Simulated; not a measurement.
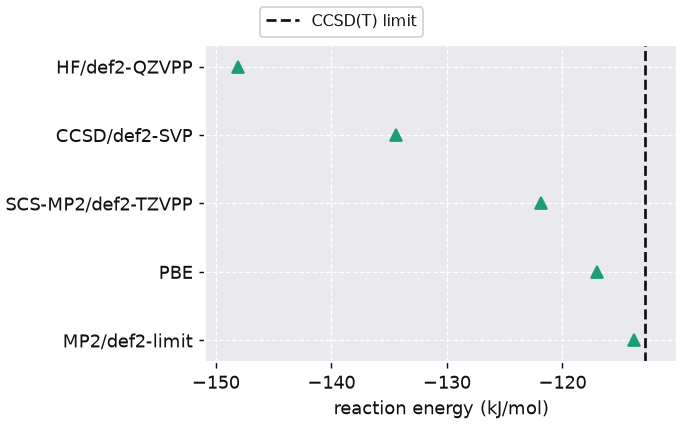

Electronic reaction energy of C₂H₆FGaS (C[CH2][Ga]([F])[SH]) + HCl (Cl) → GaHSClF ([F][Ga]([SH])[Cl]) + C₂H₆ (CC) (SMILES in brackets) at several levels (functionals in def2-TZVPP unless a basis is named), isolated molecules at PBE0-D4 triple-zeta geometries, minima by their frequencies, no zero-point or thermal terms. The line is frozen-core CCSD(T) at the basis limit (MP2 extrapolated from triple and quadruple zeta, plus CCSD(T) less MP2 in a smaller set). The distance of CCSD/def2-SVP and SCS-MP2/def2-TZVPP to the limit includes basis error. The limit lies 4.6 kJ/mol from CCSD(T)/def2-TZVPP, so the line itself is uncertain by a part of that.

Q: What range do the values span, the line included?

A: From −148.1 kJ/mol (HF/def2-QZVPP) to −112.9 kJ/mol (CCSD(T) limit).

Q: Give the values.

A:
```csv
level,kJ/mol,less CCSD(T) limit
HF/def2-QZVPP,−148.1,−35.2
CCSD/def2-SVP,−134.4,−21.5
SCS-MP2/def2-TZVPP,−121.9,−9.0
PBE,−117.0,−4.1
MP2/def2-limit,−113.8,−0.9
CCSD(T) limit,−112.9,0.0
```

Note: no scalar relativity up to krypton; outer-core shells are correlated without core-valence functions, which makes the correlated values less sure; one conformer of each flexible molecule.
